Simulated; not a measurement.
```xyz
4
charge 0, multiplicity 1
Cl   -1.9764    0.0347   -0.5444
Al    0.0417    0.1837   -0.0386
I     1.6865   -2.6559    0.9834
H     0.7737    1.5658   -0.1287
```

Geometry: moved along internal coordinates away from the minimum.

Work out the structure from the coordinates.

It has 4 atoms: 1 aluminium, 1 chlorine, 1 hydrogen and 1 iodine (AlClHI). Judged by distances it falls into 2 fragments: AlClH, I. All atoms lie on one plane. Coordination: 1 Al bent.

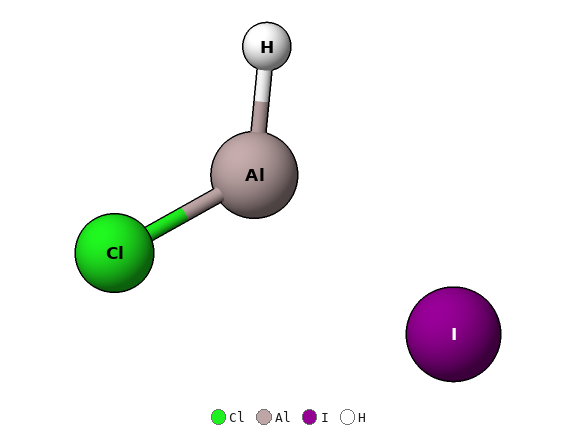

The picture comes from a calculation with the program.

Timing: the run behind this (4 atoms in its input) needed 0.9 s of wall time on 2 threads (processor not recorded). The program was a development build.
